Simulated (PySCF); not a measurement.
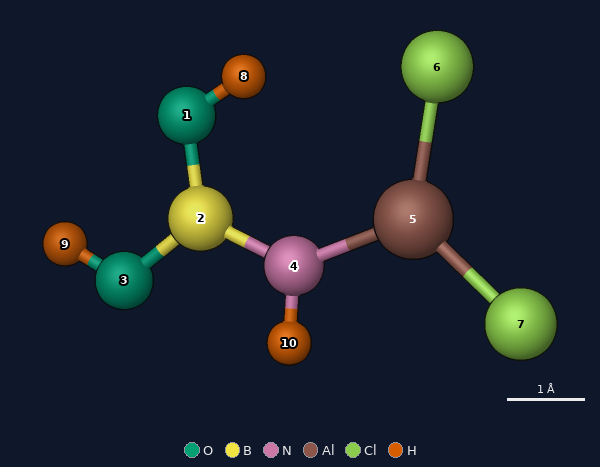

*The starting structure (ball-and-stick view, seen at a tilt; atoms are numbered from 1 in the order of the input). Sticks mark near contacts.*

Bond lengths as drawn: Al–Cl 2.02 to 2.03 Å, Al–N 1.79 Å, B–N 1.44 Å, B–O 1.36 Å, H–N 1.01 Å and H–O 0.96 Å.

# Run report: AlBNH3Cl2O2, geometry relaxation

The run: geometry relaxation of AlBNH3Cl2O2. Method and program: PBE0-D3(BJ)/def2-SVP geometry optimisation, gas phase (PySCF 2.14.0).

### The input
```
{"job": {"xc": "PBE0", "basis": "def2-SVP", "d3": "d3bj", "grid": 2, "kind": "geom"}, "charge": 0, "multiplicity": 1}
O     -0.554726    -1.472021     0.903731
B     -0.674110    -0.803459    -0.273448
O     -1.484005    -1.301777    -1.241186
N      0.029424     0.428653    -0.545387
Al     1.170429     1.466638     0.369156
Cl     1.737521     0.948836     2.249456
Cl     1.853608     3.142140    -0.538957
H      0.029376    -1.061262     1.539764
H     -1.916957    -2.116567    -0.987612
H     -0.190561     0.768821    -1.475516
```

The first line tells a small driver script what to run in PySCF; the rest is the geometry in Å.

Hardware: 1 CPU thread, shared host.

Launch command:
```bash
OMP_NUM_THREADS=1 python <driver script> task.json out
```

### Output
```
step   0  E = -1393.82298014  max force = 0.024285
step   1  E = -1393.82697139  max force = 0.006304
step   2  E = -1393.82706850  max force = 0.002966
step   3  E = -1393.82735149  max force = 0.001593
step   4  E = -1393.82742615  max force = 0.001166
step   5  E = -1393.82745832  max force = 0.001077
step   6  E = -1393.82747974  max force = 0.000518
step   7  E = -1393.82748320  max force = 0.000641
step   8  E = -1393.82748734  max force = 0.000267
optimisation converged
```

### Trajectory as extended XYZ (Å, eV, eV/Å), 9 frames, from step=0 to step=8
```
10
Properties=species:S:1:pos:R:3:forces:R:3 step=0 energy=-37927.85516
O    -0.5547   -1.4720    0.9037   -0.2249  -0.4302   0.1490
B    -0.6741   -0.8035   -0.2735    0.3565   0.4513   0.1071
O    -1.4840   -1.3018   -1.2412   -0.1057   0.1233  -0.3880
N     0.0294    0.4286   -0.5454    0.3026   0.1900   0.3507
Al    1.1704    1.4666    0.3692   -1.2488  -1.0914  -1.0688
Cl    1.7375    0.9488    2.2495    0.3206  -0.3733   1.1872
Cl    1.8536    3.1421   -0.5390    0.4928   1.0961  -0.4974
H     0.0294   -1.0613    1.5398    0.1959   0.1437   0.1927
H    -1.9170   -2.1166   -0.9876   -0.0591  -0.2004   0.1513
H    -0.1906    0.7688   -1.4755   -0.0298   0.0910  -0.1838
10
Properties=species:S:1:pos:R:3:forces:R:3 step=1 energy=-37927.96376
O    -0.3427   -1.4924    0.9291    0.0702   0.0581   0.0118
B    -0.5133   -0.8829   -0.2804   -0.1899  -0.0982  -0.0917
O    -1.2706   -1.5192   -1.2248    0.0309  -0.0013   0.0259
N     0.0323    0.4048   -0.6383   -0.1214   0.0381  -0.0668
Al    0.8511    1.6262    0.3255    0.3242   0.0776   0.0774
Cl    1.3412    1.1365    2.3157   -0.0795   0.0191  -0.0834
Cl    1.5166    3.4361   -0.4834   -0.0976  -0.0897   0.0733
H     0.2069   -1.0044    1.5523   -0.0073   0.0195   0.0121
H    -1.6107   -2.3582   -0.8971    0.0515   0.0304   0.0081
H    -0.2107    0.6586   -1.5952    0.0189  -0.0535   0.0333
10
Properties=species:S:1:pos:R:3:forces:R:3 step=2 energy=-37927.96641
O    -0.3187   -1.4310    0.9409   -0.1004  -0.0947  -0.1019
B    -0.5237   -0.8697   -0.2863    0.0319  -0.0485  -0.0776
O    -1.2772   -1.5372   -1.2097    0.0062  -0.0229   0.0790
N     0.0244    0.4058   -0.6823   -0.0286   0.1525   0.0366
Al    0.8805    1.5838    0.3104    0.0579   0.0907  -0.0791
Cl    1.2899    1.0396    2.3013    0.0550   0.0694   0.0293
Cl    1.5092    3.4375   -0.4124   -0.0163  -0.0593   0.0388
H     0.2303   -0.9076    1.5358   -0.0234  -0.0209   0.0381
H    -1.5920   -2.3752   -0.8573   -0.0031  -0.0167   0.0061
H    -0.2226    0.6592   -1.6370    0.0208  -0.0496   0.0308
10
Properties=species:S:1:pos:R:3:forces:R:3 step=3 energy=-37927.97411
O    -0.3382   -1.4615    0.9309   -0.0034   0.0024   0.0172
B    -0.5264   -0.8738   -0.2864    0.0371  -0.0303  -0.0746
O    -1.2765   -1.5318   -1.2187   -0.0006   0.0187   0.0042
N     0.0289    0.4065   -0.6626   -0.0637   0.0514   0.0819
Al    0.8898    1.5963    0.3146    0.0388   0.0240  -0.0333
Cl    1.3231    1.0949    2.3114    0.0029   0.0003  -0.0273
Cl    1.5042    3.4414   -0.4385   -0.0099  -0.0336   0.0192
H     0.2068   -0.9549    1.5438   -0.0219  -0.0028   0.0165
H    -1.5934   -2.3725   -0.8747    0.0008  -0.0095   0.0077
H    -0.2181    0.6607   -1.6165    0.0198  -0.0205  -0.0116
10
Properties=species:S:1:pos:R:3:forces:R:3 step=4 energy=-37927.97614
O    -0.3550   -1.4594    0.9354   -0.0161  -0.0074   0.0005
B    -0.5280   -0.8747   -0.2862    0.0338   0.0148   0.0149
O    -1.2645   -1.5356   -1.2265    0.0144  -0.0064  -0.0062
N     0.0224    0.4104   -0.6535   -0.0600   0.0405   0.0287
Al    0.9001    1.5984    0.3103    0.0176  -0.0260  -0.0211
Cl    1.3620    1.0806    2.2950    0.0021   0.0050   0.0065
Cl    1.4981    3.4482   -0.4394    0.0000  -0.0096   0.0042
H     0.1658   -0.9447    1.5623    0.0003  -0.0001  -0.0082
H    -1.5773   -2.3793   -0.8856   -0.0071  -0.0055   0.0022
H    -0.2234    0.6614   -1.6085    0.0149  -0.0052  -0.0216
10
Properties=species:S:1:pos:R:3:forces:R:3 step=5 energy=-37927.97701
O    -0.3668   -1.4546    0.9375   -0.0115   0.0108   0.0108
B    -0.5335   -0.8707   -0.2854    0.0336  -0.0112   0.0144
O    -1.2552   -1.5413   -1.2300    0.0040  -0.0030  -0.0219
N     0.0101    0.4179   -0.6499   -0.0554   0.0160   0.0028
Al    0.9086    1.5943    0.3078   -0.0004  -0.0238  -0.0069
Cl    1.3841    1.0701    2.2871    0.0009  -0.0006   0.0142
Cl    1.5039    3.4451   -0.4376    0.0128   0.0118  -0.0089
H     0.1423   -0.9348    1.5697    0.0096  -0.0016  -0.0023
H    -1.5624   -2.3871   -0.8887   -0.0050   0.0051  -0.0010
H    -0.2308    0.6663   -1.6073    0.0114  -0.0033  -0.0011
10
Properties=species:S:1:pos:R:3:forces:R:3 step=6 energy=-37927.97760
O    -0.3776   -1.4497    0.9428   -0.0237  -0.0041  -0.0186
B    -0.5404   -0.8685   -0.2822    0.0267   0.0075   0.0121
O    -1.2440   -1.5440   -1.2374   -0.0005  -0.0251   0.0205
N    -0.0105    0.4269   -0.6409   -0.0176   0.0094  -0.0206
Al    0.9133    1.5903    0.3074    0.0012  -0.0108   0.0074
Cl    1.4038    1.0642    2.2827   -0.0074  -0.0055   0.0107
Cl    1.5235    3.4332   -0.4441    0.0158   0.0202  -0.0134
H     0.1244   -0.9257    1.5773    0.0078   0.0006  -0.0030
H    -1.5492   -2.3925   -0.9007   -0.0036   0.0039  -0.0075
H    -0.2431    0.6708   -1.6016    0.0014   0.0040   0.0124
10
Properties=species:S:1:pos:R:3:forces:R:3 step=7 energy=-37927.97769
O    -0.3819   -1.4467    0.9422    0.0096   0.0176   0.0001
B    -0.5437   -0.8637   -0.2818   -0.0219  -0.0330  -0.0005
O    -1.2402   -1.5476   -1.2365   -0.0019   0.0082  -0.0120
N    -0.0255    0.4371   -0.6388    0.0076  -0.0162  -0.0155
Al    0.9147    1.5897    0.3064    0.0038   0.0004   0.0099
Cl    1.3985    1.0550    2.2815   -0.0020   0.0040   0.0096
Cl    1.5521    3.4234   -0.4470    0.0079   0.0048  -0.0056
H     0.1212   -0.9242    1.5770    0.0003   0.0018   0.0052
H    -1.5417   -2.3970   -0.8987    0.0064   0.0095  -0.0009
H    -0.2533    0.6791   -1.6010   -0.0098   0.0028   0.0098
10
Properties=species:S:1:pos:R:3:forces:R:3 step=8 energy=-37927.97780
O    -0.3797   -1.4482    0.9410    0.0036   0.0018   0.0010
B    -0.5455   -0.8642   -0.2818   -0.0015  -0.0071  -0.0044
O    -1.2435   -1.5449   -1.2376   -0.0008   0.0059   0.0008
N    -0.0265    0.4368   -0.6372    0.0138  -0.0051  -0.0013
Al    0.9162    1.5885    0.3079   -0.0062  -0.0010   0.0024
Cl    1.3911    1.0607    2.2872   -0.0014   0.0004   0.0007
Cl    1.5622    3.4178   -0.4501    0.0054  -0.0023  -0.0022
H     0.1263   -0.9267    1.5744   -0.0065   0.0017   0.0022
H    -1.5440   -2.3954   -0.9022    0.0005  -0.0002   0.0002
H    -0.2564    0.6807   -1.5982   -0.0068   0.0060   0.0006
```

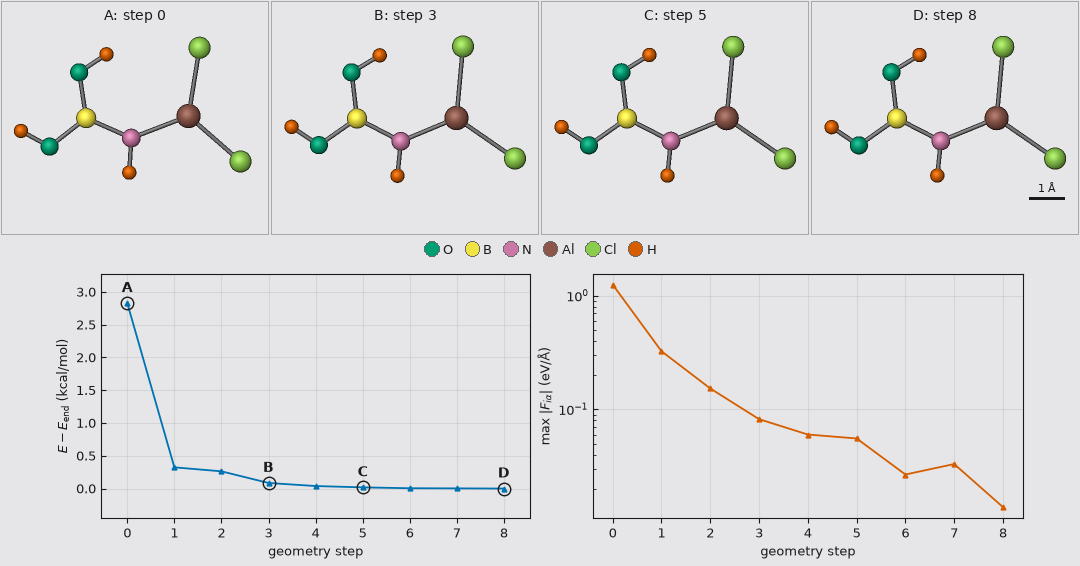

*Frames of the relaxation (ball-and-stick view, seen at a tilt) above the curves, on which the letters mark them (steps are counted from 0).*

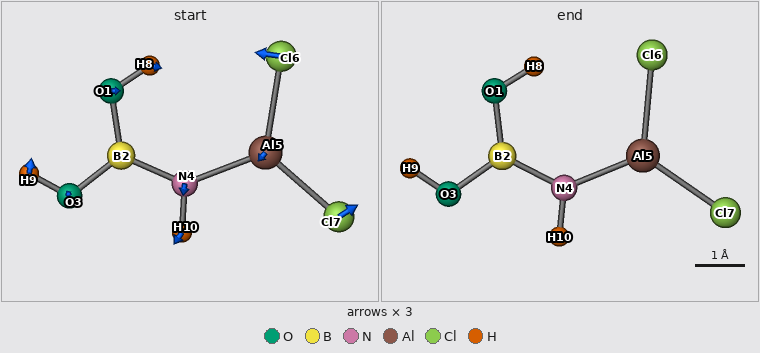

*Before (left) and after (right) the relaxation, at one scale (ball-and-stick view, seen at a tilt). The blue arrows give the displacements, magnified 3 times.*

The energy falls by 2.83 kcal/mol in 8 geometry steps. The largest force component goes from 1.2 to 0.014 eV/Å. The largest move after the best rigid fit is that of Cl6, 0.19 Å. By element the largest moves are Cl 0.19 Å, H 0.11 Å, N 0.09 Å, Al 0.08 Å, O 0.07 Å, B 0.03 Å. Distances before and after: Al5–Cl6 2.031 → 2.103 Å, Al5–Cl7 2.025 → 2.083 Å, N4–Al5 1.793 → 1.763 Å, B2–O3 1.357 → 1.365 Å. Among the angles that change: N4–Al5–Cl7 117.7° → 123.0°, B2–N4–Al5 135.0° → 130.4°, Al5–N4–H10 114.3° → 118.1°. (Atoms are counted from 1 in the order of the input.)

### Results in brief

```csv
quantity,value
outcome,converged
total energy,−1393.827487 hartree
dipole moment,0.36 D
point group,Cs
wall time,2.6 min
peak memory,0.67 GiB
```

Hardware: one thread of Intel Xeon Platinum 8259CL. The machine was shared with other jobs.
